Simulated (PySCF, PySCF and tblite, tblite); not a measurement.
# C₃H₄FN: conformers and averaged spectra

Which conformers does C₃H₄FN (`N#CCCF`) populate, and what do their averaged NMR parameters look like?

Programs: PySCF 2.14.0 with density-fitted response routines of our own, and tblite 0.8.0. All values are computed, except where a source is named. Atoms count from 0 throughout.

## (1) The molecule as given

9 atoms, charge 0, multiplicity 1; geometry from: MMFF94s geometry.

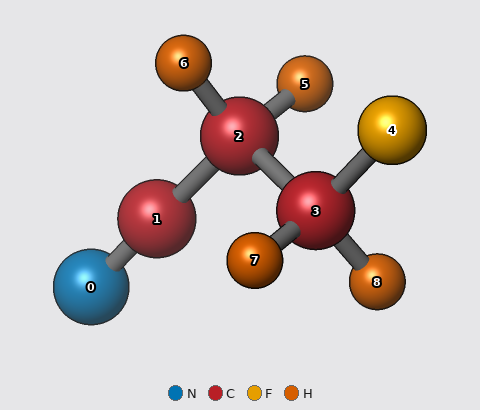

The starting geometry (nitrogen blue, carbon red, fluorine amber, hydrogen orange), atoms numbered.

## (2) GFN2-xTB relaxation, conformer 1

The job: settings as JSON, then the geometry in Å.

```
{"job": {"xc": "GFN2-xTB", "basis": "xTB", "kind": "relax"}, "charge": 0, "multiplicity": 1}
N      2.505800    -0.844200     0.205900
C      1.518200    -0.210600     0.130500
C      0.295800     0.557300     0.058300
C     -0.907000    -0.348500    -0.118800
F     -2.033100     0.403400    -0.177800
H      0.150100     1.172400     0.951400
H      0.330500     1.263000    -0.791300
H     -0.834300    -0.945400    -1.023200
H     -1.012500    -1.041300     0.739900
```

The run is started by

```
> OMP_NUM_THREADS=1 python ens_run.py task.json out
```

One launch serves the whole session.

What it wrote:

```text
step      E/eV     max force
  0    -437.23915    3.978
  1    -436.86250   13.790
  2    -437.31724    1.169
  3    -437.32476    0.432
  4    -437.33042    0.453
  5    -437.33305    0.401
  6    -437.33480    0.164
  7    -437.33515    0.068
  8    -437.33547    0.110
  9    -437.33576    0.122
 10    -437.33598    0.080
 11    -437.33608    0.029
 12    -437.33608    0.029
 13    -437.33610    0.023
 14    -437.33609    0.118
 15    -437.33615    0.017
 16    -437.33616    0.011
 17    -437.33617    0.006
 18    -437.33617    0.006
 19    -437.33617    0.005
 20    -437.33618    0.005
 21    -437.33618    0.005
 22    -437.33618    0.006
 23    -437.33619    0.006
 24    -437.33619    0.004
 25    -437.33619    0.004
```

Gain 0.097 eV; displacement 0.03 Å root mean square.

GFN2-xTB relaxation, conformer 2:

The job: settings as JSON, then the geometry in Å.

```
{"job": {"xc": "GFN2-xTB", "basis": "xTB", "kind": "relax"}, "charge": 0, "multiplicity": 1}
N      2.378900    -0.625400     0.919900
C      1.422200    -0.085800     0.494400
C      0.266000     0.589900    -0.050800
C     -0.879600    -0.375400    -0.287200
F     -1.410200    -0.739900     0.930100
H     -0.071000     1.386300     0.625600
H      0.532500     1.062800    -1.010100
H     -1.672800     0.090400    -0.854800
H     -0.552500    -1.297000    -0.792400
```

What it wrote:

```text
step      E/eV     max force
  0    -437.19881    4.218
  1    -436.73466   15.277
  2    -437.27974    1.290
  3    -437.28747    0.453
  4    -437.29126    0.348
  5    -437.29314    0.349
  6    -437.29476    0.167
  7    -437.29508    0.049
  8    -437.29525    0.064
  9    -437.29535    0.057
 10    -437.29543    0.032
 11    -437.29543    0.032
 12    -437.29545    0.076
 13    -437.29550    0.020
 14    -437.29552    0.017
 15    -437.29555    0.025
 16    -437.29557    0.017
 17    -437.29559    0.010
 18    -437.29559    0.007
 19    -437.29560    0.008
 20    -437.29560    0.006
 21    -437.29560    0.004
```

Relaxing gained 0.097 eV and moved the atoms by 0.02 Å on average (rms).

## (3) DFT optimisation, conformer 1: PBE0-D3(BJ)/def2-SVP

The job: settings as JSON, then the geometry in Å.

```
{"job": {"kind": "geom", "xc": "PBE0", "basis": "def2-SVP", "d3": "d3bj", "grid": 1, "maxiter": 40}, "charge": 0, "multiplicity": 1}
N      2.477721    -0.813008     0.202186
C      1.516101    -0.200173     0.137293
C      0.297721     0.563740     0.054716
C     -0.908810    -0.361618    -0.111438
F     -2.052169     0.389758    -0.184319
H      0.186256     1.156993     0.967173
H      0.361369     1.245845    -0.798277
H     -0.845083    -0.941452    -1.038007
H     -1.019545    -1.034093     0.745492
```

What it wrote:

```text
step   0  E = -270.79369455  max force = 0.031804
step   1  E = -270.79504428  max force = 0.002463
step   2  E = -270.79506796  max force = 0.000761
step   3  E = -270.79506970  max force = 0.000192
optimisation converged
```

It took 8.4 s on 1 thread of Arm Neoverse V2, shared host; peak memory 0.38 GiB.

Relaxing gained 0.037 eV and moved the atoms by 0.02 Å on average (rms).

## (4) DFT optimisation, conformer 2: PBE0-D3(BJ)/def2-SVP

The job: settings as JSON, then the geometry in Å.

```
{"job": {"kind": "geom", "xc": "PBE0", "basis": "def2-SVP", "d3": "d3bj", "grid": 1, "maxiter": 40}, "charge": 0, "multiplicity": 1}
N      2.346078    -0.608935     0.910053
C      1.431499    -0.070399     0.489046
C      0.272729     0.595982    -0.056727
C     -0.882843    -0.382444    -0.279944
F     -1.426663    -0.757108     0.919070
H     -0.042588     1.379247     0.638543
H      0.548116     1.053716    -1.010006
H     -1.685247     0.092813    -0.854543
H     -0.547519    -1.296878    -0.780671
```

What it wrote:

```text
step   0  E = -270.79242843  max force = 0.030872
step   1  E = -270.79424876  max force = 0.003555
step   2  E = -270.79431758  max force = 0.000911
step   3  E = -270.79432801  max force = 0.000240
optimisation converged
```

Run time: 8.3 s. Hardware: 1 thread of Arm Neoverse V2, shared host; peak memory 0.38 GiB.

The energy fell by 0.052 eV, and the atoms moved 0.09 Å (root mean square).

## (5) Shieldings, conformer 1: PBE0/pcSseg-1

The job: settings as JSON, then the geometry in Å.

```
{"job": {"xc": "PBE0", "basis": "pcSseg-1", "kind": "nmr", "pop": true}, "charge": 0, "multiplicity": 1}
N      2.567074    -0.861249     0.227924
C      1.598974    -0.232231     0.153520
C      0.362039     0.527911     0.057648
C     -0.852799    -0.367884    -0.146754
F     -1.965797     0.419491    -0.225902
H      0.230774     1.120363     0.977077
H      0.438347     1.240074    -0.779369
H     -0.752593    -0.951459    -1.076625
H     -0.963225    -1.069932     0.695979
```

What it wrote:

```text
coarse grid: 7888 points
cycle   1  E = -270.8677251868  dE =  5.255e-01  |g| = 5.676e-01  |ddm| = 2.602e+00
cycle   2  E = -270.6823011149  dE =  1.854e-01  |g| = 1.115e+00  |ddm| = 1.263e+00
cycle   3  E = -270.9275848042  dE = -2.453e-01  |g| = 1.638e-01  |ddm| = 8.571e-01
cycle   4  E = -270.9321815432  dE = -4.597e-03  |g| = 5.805e-02  |ddm| = 1.220e-01
cycle   5  E = -270.9327961483  dE = -6.146e-04  |g| = 1.033e-02  |ddm| = 4.234e-02
cycle   6  E = -270.9328193440  dE = -2.320e-05  |g| = 2.141e-03  |ddm| = 9.402e-03
cycle   7  E = -270.9328202647  dE = -9.207e-07  |g| = 5.250e-04  |ddm| = 1.583e-03
final grid: 77712 points
cycle   8  E = -270.9688441167  dE = -2.326e-05  |g| = 5.988e-03  |ddm| = 1.776e-02
cycle   9  E = -270.9688410843  dE =  3.032e-06  |g| = 7.524e-03  |ddm| = 8.962e-03
cycle  10  E = -270.9688520470  dE = -1.096e-05  |g| = 8.738e-04  |ddm| = 4.688e-03
cycle  11  E = -270.9688521662  dE = -1.192e-07  |g| = 1.872e-04  |ddm| = 7.472e-04
cycle  12  E = -270.9688521679  dE = -1.717e-09  |g| = 1.465e-04  |ddm| = 1.759e-04
cycle  13  E = -270.9688521723  dE = -4.406e-09  |g| = 3.251e-05  |ddm| = 9.859e-05
cycle  14  E = -270.9688521725  dE = -2.258e-10  |g| = 4.624e-06  |ddm| = 2.738e-05
converged SCF energy = -270.9688521725

GIAO shielding tensors (ppm)
atom      isotropic    diamagn.    paramagn.     s11        s22        s33       span
  0 N      -45.209     338.685    -383.894   -225.792   -214.602    304.768    530.560
  1 C       64.932     260.684    -195.753    -49.658    -48.124    292.576    342.234
  2 C      164.597     248.867     -84.271    144.560    166.667    182.564     38.004
  3 C      104.963     241.684    -136.721     70.362     81.260    163.265     92.903
  4 F      413.180     470.556     -57.376    381.527    396.735    461.277     79.750
  5 H       28.770      28.111       0.659     24.674     27.911     33.724      9.051
  6 H       28.774      28.045       0.729     24.678     27.911     33.734      9.057
  7 H       26.768      28.260      -1.491     22.867     27.451     29.988      7.121
  8 H       26.767      28.295      -1.528     22.866     27.449     29.986      7.120
```

Wall time 5.5 s (1 thread of Arm Neoverse V2, shared host); peak memory 0.5 GiB.

This run: HOMO -9.67 eV, LUMO 0.38 eV; dipole 2.13 D.

## (6) Shieldings, conformer 2: PBE0/pcSseg-1

The job: settings as JSON, then the geometry in Å.

```
{"job": {"xc": "PBE0", "basis": "pcSseg-1", "kind": "nmr", "pop": false}, "charge": 0, "multiplicity": 1}
N      2.374331    -0.615597     0.824244
C      1.450394    -0.083044     0.376577
C      0.285409     0.572273    -0.204427
C     -0.944199    -0.318921    -0.259255
F     -1.334296    -0.659765     1.002240
H      0.059652     1.475322     0.385080
H      0.539539     0.907017    -1.223346
H     -1.764743     0.225733    -0.755994
H     -0.735259    -1.239885    -0.828271
```

What it wrote:

```text
coarse grid: 7888 points
cycle   1  E = -270.8642901302  dE =  5.322e-01  |g| = 5.755e-01  |ddm| = 2.607e+00
cycle   2  E = -270.6761741567  dE =  1.881e-01  |g| = 1.126e+00  |ddm| = 1.237e+00
cycle   3  E = -270.9268935434  dE = -2.507e-01  |g| = 1.686e-01  |ddm| = 8.508e-01
cycle   4  E = -270.9318413967  dE = -4.948e-03  |g| = 5.961e-02  |ddm| = 1.264e-01
cycle   5  E = -270.9324851277  dE = -6.437e-04  |g| = 1.053e-02  |ddm| = 4.277e-02
cycle   6  E = -270.9325090626  dE = -2.393e-05  |g| = 2.337e-03  |ddm| = 9.322e-03
cycle   7  E = -270.9325101681  dE = -1.106e-06  |g| = 4.946e-04  |ddm| = 1.700e-03
final grid: 77712 points
cycle   8  E = -270.9680334110  dE = -2.245e-05  |g| = 5.924e-03  |ddm| = 1.678e-02
cycle   9  E = -270.9680307179  dE =  2.693e-06  |g| = 7.331e-03  |ddm| = 8.718e-03
cycle  10  E = -270.9680412277  dE = -1.051e-05  |g| = 8.676e-04  |ddm| = 4.387e-03
cycle  11  E = -270.9680413486  dE = -1.209e-07  |g| = 1.922e-04  |ddm| = 7.178e-04
cycle  12  E = -270.9680413506  dE = -2.014e-09  |g| = 1.481e-04  |ddm| = 1.783e-04
cycle  13  E = -270.9680413551  dE = -4.512e-09  |g| = 3.159e-05  |ddm| = 9.990e-05
cycle  14  E = -270.9680413553  dE = -2.074e-10  |g| = 4.935e-06  |ddm| = 2.657e-05
converged SCF energy = -270.9680413553

GIAO shielding tensors (ppm)
atom      isotropic    diamagn.    paramagn.     s11        s22        s33       span
  0 N      -43.779     338.878    -382.656   -224.023   -212.069    304.757    528.780
  1 C       62.394     259.906    -197.513    -54.702    -49.065    290.948    345.650
  2 C      163.404     249.489     -86.085    150.892    163.328    175.993     25.100
  3 C      104.635     240.268    -135.633     72.165     85.051    156.689     84.525
  4 F      410.892     472.393     -61.501    372.072    406.483    454.121     82.048
  5 H       28.657      28.047       0.610     24.599     27.433     33.940      9.342
  6 H       29.295      28.116       1.179     24.669     27.938     35.277     10.608
  7 H       26.869      27.597      -0.728     22.600     26.816     31.191      8.591
  8 H       26.690      27.982      -1.292     22.711     26.597     30.760      8.049
```

It took 4.6 s on 1 thread of Arm Neoverse V2, shared host; peak memory 0.5 GiB.

In short: HOMO -9.52 eV, LUMO 0.33 eV; dipole 4.60 D.

## (7) Couplings, conformer 1: B3LYP/pcJ-1

The job: settings as JSON, then the geometry in Å.

```
{"job": {"xc": "B3LYP", "basis": "pcJ-1", "kind": "j"}, "charge": 0, "multiplicity": 1}
N      2.567074    -0.861249     0.227924
C      1.598974    -0.232231     0.153520
C      0.362039     0.527911     0.057648
C     -0.852799    -0.367884    -0.146754
F     -1.965797     0.419491    -0.225902
H      0.230774     1.120363     0.977077
H      0.438347     1.240074    -0.779369
H     -0.752593    -0.951459    -1.076625
H     -0.963225    -1.069932     0.695979
```

What it wrote:

```text
coarse grid: 7888 points
cycle   1  E = -271.1938203435  dE =  4.814e-01  |g| = 6.079e-01  |ddm| = 2.460e+00
cycle   2  E = -270.9595660559  dE =  2.343e-01  |g| = 1.243e+00  |ddm| = 1.376e+00
cycle   3  E = -271.2566887289  dE = -2.971e-01  |g| = 2.006e-01  |ddm| = 9.569e-01
cycle   4  E = -271.2635698997  dE = -6.881e-03  |g| = 7.530e-02  |ddm| = 1.478e-01
cycle   5  E = -271.2645581773  dE = -9.883e-04  |g| = 1.602e-02  |ddm| = 5.409e-02
cycle   6  E = -271.2646111363  dE = -5.296e-05  |g| = 2.782e-03  |ddm| = 1.317e-02
cycle   7  E = -271.2646125784  dE = -1.442e-06  |g| = 8.067e-04  |ddm| = 1.999e-03
final grid: 77712 points
cycle   8  E = -271.3077222483  dE = -9.309e-05  |g| = 5.815e-03  |ddm| = 1.142e-02
cycle   9  E = -271.3077166731  dE =  5.575e-06  |g| = 8.161e-03  |ddm| = 7.968e-03
cycle  10  E = -271.3077282863  dE = -1.161e-05  |g| = 1.029e-03  |ddm| = 4.856e-03
cycle  11  E = -271.3077283091  dE = -2.283e-08  |g| = 9.159e-04  |ddm| = 1.195e-03
cycle  12  E = -271.3077284625  dE = -1.533e-07  |g| = 2.810e-04  |ddm| = 6.278e-04
cycle  13  E = -271.3077284786  dE = -1.607e-08  |g| = 2.151e-05  |ddm| = 1.749e-04
cycle  14  E = -271.3077284786  dE = -8.913e-11  |g| = 6.318e-06  |ddm| = 2.126e-05
converged SCF energy = -271.3077284786

Indirect spin-spin couplings (Hz)
  i      j    bonds     total        FC       PSO       DSO        SD
  0 N    1 C    1    -18.817   -11.835    -0.219    -0.000    -6.762
  0 N    2 C    2      3.398     3.021     0.416     0.068    -0.108
  0 N    3 C    3     -0.955    -0.911     0.002     0.024    -0.071
  0 N    4 F    4      0.169     0.107    -0.515     0.132     0.445
  0 N    5 H    3     -1.647    -1.482    -0.407     0.207     0.035
  0 N    6 H    3     -1.650    -1.484    -0.409     0.207     0.036
  1 C    2 C    1     67.061    68.166    -1.753     0.238     0.410
  1 C    3 C    2      1.646     1.643     0.034     0.057    -0.088
  1 C    4 F    3     19.247    19.668    -0.380    -0.262     0.221
  1 C    5 H    2    -10.518   -10.639     0.017    -0.048     0.152
  1 C    6 H    2    -10.466   -10.587     0.019    -0.050     0.152
  1 C    7 H    3      1.026     1.006    -0.048     0.125    -0.056
  1 C    8 H    3      1.017     0.997    -0.048     0.124    -0.057
  2 C    3 C    1     41.359    40.500    -0.596     0.238     1.217
  2 C    4 F    2     29.777    31.400    -2.154    -0.050     0.581
  2 C    5 H    1    141.876   140.183     0.712     0.864     0.118
  2 C    6 H    1    142.033   140.341     0.710     0.863     0.119
  2 C    7 H    2     -1.076    -1.025     0.051    -0.130     0.028
  2 C    8 H    2     -1.084    -1.033     0.051    -0.130     0.028
  3 C    4 F    1   -244.872  -286.862    21.415     0.642    19.933
  3 C    5 H    2     -7.649    -7.642     0.025    -0.084     0.052
  3 C    6 H    2     -7.645    -7.639     0.026    -0.084     0.052
  3 C    7 H    1    159.785   158.973    -0.369     0.980     0.200
  3 C    8 H    1    159.731   158.920    -0.368     0.980     0.199
  4 F    5 H    3      6.594     5.683     1.616    -0.229    -0.477
  4 F    6 H    3      6.637     5.730     1.612    -0.227    -0.478
  4 F    7 H    2     52.471    47.058    10.103    -1.479    -3.210
  4 F    8 H    2     52.470    47.064    10.096    -1.478    -3.212
  5 H    6 H    2    -17.955   -18.371     2.183    -2.053     0.287
  5 H    7 H    3     14.205    14.299     2.764    -2.881     0.022
  5 H    8 H    3      6.112     6.084     0.331    -0.402     0.099
  6 H    7 H    3      6.081     6.053     0.337    -0.408     0.098
  6 H    8 H    3     14.198    14.292     2.764    -2.881     0.022
  7 H    8 H    2     -9.816   -10.227     2.137    -2.105     0.379
```

Run time: 21 s. Hardware: 1 thread of Arm Neoverse V2, shared host; peak memory 0.84 GiB.

Key values: HOMO -9.40 eV, LUMO 0.10 eV; dipole 2.13 D.

## (8) Couplings, conformer 2: B3LYP/pcJ-1

The job: settings as JSON, then the geometry in Å.

```
{"job": {"xc": "B3LYP", "basis": "pcJ-1", "kind": "j"}, "charge": 0, "multiplicity": 1}
N      2.374331    -0.615597     0.824244
C      1.450394    -0.083044     0.376577
C      0.285409     0.572273    -0.204427
C     -0.944199    -0.318921    -0.259255
F     -1.334296    -0.659765     1.002240
H      0.059652     1.475322     0.385080
H      0.539539     0.907017    -1.223346
H     -1.764743     0.225733    -0.755994
H     -0.735259    -1.239885    -0.828271
```

What it wrote:

```text
coarse grid: 7888 points
cycle   1  E = -271.1900385827  dE =  4.883e-01  |g| = 6.157e-01  |ddm| = 2.463e+00
cycle   2  E = -270.9509556967  dE =  2.391e-01  |g| = 1.256e+00  |ddm| = 1.358e+00
cycle   3  E = -271.2557574030  dE = -3.048e-01  |g| = 2.046e-01  |ddm| = 9.534e-01
cycle   4  E = -271.2629902684  dE = -7.233e-03  |g| = 7.738e-02  |ddm| = 1.546e-01
cycle   5  E = -271.2640285496  dE = -1.038e-03  |g| = 1.624e-02  |ddm| = 5.444e-02
cycle   6  E = -271.2640824770  dE = -5.393e-05  |g| = 3.051e-03  |ddm| = 1.299e-02
cycle   7  E = -271.2640842481  dE = -1.771e-06  |g| = 7.457e-04  |ddm| = 2.136e-03
final grid: 77712 points
cycle   8  E = -271.3066431355  dE = -9.271e-05  |g| = 5.745e-03  |ddm| = 1.195e-02
cycle   9  E = -271.3066379260  dE =  5.210e-06  |g| = 7.974e-03  |ddm| = 7.680e-03
cycle  10  E = -271.3066490224  dE = -1.110e-05  |g| = 9.834e-04  |ddm| = 4.538e-03
cycle  11  E = -271.3066490485  dE = -2.609e-08  |g| = 8.620e-04  |ddm| = 1.131e-03
cycle  12  E = -271.3066491809  dE = -1.324e-07  |g| = 2.888e-04  |ddm| = 6.068e-04
cycle  13  E = -271.3066491980  dE = -1.711e-08  |g| = 2.157e-05  |ddm| = 1.792e-04
cycle  14  E = -271.3066491981  dE = -8.777e-11  |g| = 6.229e-06  |ddm| = 2.092e-05
converged SCF energy = -271.3066491981

Indirect spin-spin couplings (Hz)
  i      j    bonds     total        FC       PSO       DSO        SD
  0 N    1 C    1    -18.838   -11.687    -0.324    -0.002    -6.824
  0 N    2 C    2      3.430     3.091     0.377     0.067    -0.105
  0 N    3 C    3     -0.608    -0.648     0.043     0.030    -0.033
  0 N    5 H    3     -1.581    -1.405    -0.422     0.205     0.041
  0 N    6 H    3     -1.609    -1.450    -0.402     0.205     0.038
  0 N    7 H    4     -0.357    -0.307    -0.256     0.183     0.024
  1 C    2 C    1     69.217    70.245    -1.708     0.243     0.437
  1 C    3 C    2     -4.285    -4.095    -0.121     0.045    -0.115
  1 C    4 F    3      1.058     1.286    -0.275     0.080    -0.033
  1 C    5 H    2     -8.972    -9.101    -0.004    -0.023     0.157
  1 C    6 H    2    -10.363   -10.484     0.013    -0.043     0.151
  1 C    7 H    3     13.153    13.048     0.429    -0.393     0.069
  1 C    8 H    3      4.428     4.407    -0.052     0.128    -0.055
  2 C    3 C    1     40.238    39.614    -0.754     0.238     1.141
  2 C    4 F    2     21.085    21.140    -1.306    -0.070     1.321
  2 C    5 H    1    141.203   139.498     0.731     0.861     0.115
  2 C    6 H    1    135.756   133.975     0.853     0.829     0.100
  2 C    7 H    2      1.340     1.433    -0.008    -0.111     0.026
  2 C    8 H    2     -1.488    -1.412     0.031    -0.134     0.028
  3 C    4 F    1   -249.414  -289.787    20.166     0.661    19.546
  3 C    5 H    2     -7.531    -7.488    -0.006    -0.084     0.048
  3 C    6 H    2      0.727     0.591     0.106    -0.054     0.084
  3 C    7 H    1    157.000   156.167    -0.301     0.967     0.168
  3 C    8 H    1    159.211   158.380    -0.349     0.985     0.194
  4 F    5 H    3     10.794     9.406     2.007    -0.242    -0.377
  4 F    6 H    3     41.530    42.919     0.909    -2.126    -0.172
  4 F    7 H    2     51.760    46.268    10.178    -1.472    -3.215
  4 F    8 H    2     53.892    48.713     9.868    -1.403    -3.286
  5 H    6 H    2    -19.284   -19.671     2.250    -2.143     0.279
  5 H    7 H    3      5.534     5.506     0.308    -0.381     0.101
  5 H    8 H    3     14.423    14.524     2.763    -2.883     0.020
  6 H    7 H    3      2.392     2.324     0.159    -0.209     0.117
  6 H    8 H    3      1.553     1.526     0.429    -0.484     0.081
  7 H    8 H    2    -10.195   -10.575     2.204    -2.187     0.363
```

Run time: 22 s. Hardware: 1 thread of Arm Neoverse V2, shared host; peak memory 0.75 GiB.

Key values: HOMO -9.26 eV, LUMO 0.05 eV; dipole 4.57 D.

## (9) Excited states, conformer 1: B3LYP/def2-SVPD

The job: settings as JSON, then the geometry in Å.

```
{"job": {"xc": "B3LYP", "basis": "def2-SVPD", "nstates": 6, "ntriplets": 0, "kind": "uv"}, "charge": 0, "multiplicity": 1}
N      2.567074    -0.861249     0.227924
C      1.598974    -0.232231     0.153520
C      0.362039     0.527911     0.057648
C     -0.852799    -0.367884    -0.146754
F     -1.965797     0.419491    -0.225902
H      0.230774     1.120363     0.977077
H      0.438347     1.240074    -0.779369
H     -0.752593    -0.951459    -1.076625
H     -0.963225    -1.069932     0.695979
```

What it wrote:

```text
coarse grid: 7888 points
cycle   1  E = -271.0031334957  dE =  4.741e-01  |g| = 5.555e-01  |ddm| = 3.795e+00
cycle   2  E = -270.7688258527  dE =  2.343e-01  |g| = 1.192e+00  |ddm| = 1.766e+00
cycle   3  E = -271.0628998860  dE = -2.941e-01  |g| = 1.667e-01  |ddm| = 1.259e+00
cycle   4  E = -271.0679189794  dE = -5.019e-03  |g| = 6.290e-02  |ddm| = 1.817e-01
cycle   5  E = -271.0686496574  dE = -7.307e-04  |g| = 1.328e-02  |ddm| = 6.730e-02
cycle   6  E = -271.0686892406  dE = -3.958e-05  |g| = 2.627e-03  |ddm| = 1.867e-02
cycle   7  E = -271.0686907068  dE = -1.466e-06  |g| = 5.749e-04  |ddm| = 3.483e-03
final grid: 77712 points
cycle   8  E = -271.1117630667  dE = -2.199e-05  |g| = 5.081e-03  |ddm| = 5.175e-02
cycle   9  E = -271.1117576214  dE =  5.445e-06  |g| = 7.556e-03  |ddm| = 1.098e-02
cycle  10  E = -271.1117680394  dE = -1.042e-05  |g| = 9.672e-04  |ddm| = 6.190e-03
cycle  11  E = -271.1117681990  dE = -1.597e-07  |g| = 4.128e-04  |ddm| = 1.256e-03
cycle  12  E = -271.1117682321  dE = -3.303e-08  |g| = 1.256e-04  |ddm| = 4.441e-04
cycle  13  E = -271.1117682355  dE = -3.383e-09  |g| = 1.875e-05  |ddm| = 1.256e-04
cycle  14  E = -271.1117682355  dE = -7.867e-11  |g| = 5.063e-06  |ddm| = 3.440e-05
converged SCF energy = -271.1117682355

Static polarisability (au): isotropic 41.770, principal 34.322 37.110 53.878

Singlet excitations
state   eV       nm        f      main configurations
  1   7.6255    162.6   0.00005   H-1->L 0.45, H-1->L+2 0.24, H->L+1 0.15
  2   7.9168    156.6   0.00679   H-1->L+1 0.36, H->L 0.35, H->L+2 0.12
  3   7.9768    155.4   0.00087   H->L+1 0.68, H-1->L 0.11, H-1->L+1 0.10
  4   8.6087    144.0   0.00764   H-1->L+2 0.47, H-1->L 0.27, H->L+2 0.12
  5   8.6150    143.9   0.01308   H->L+2 0.38, H->L 0.34, H-1->L+2 0.12
  6   8.9956    137.8   0.00862   H-3->L 0.80, H-3->L+2 0.17
```

It took 8.7 s on 1 thread of Arm Neoverse V2, shared host; peak memory 0.55 GiB.

This run: HOMO -9.49 eV, LUMO -0.13 eV; dipole 2.15 D; S1 7.63 eV.

[end of part 1 of 2]
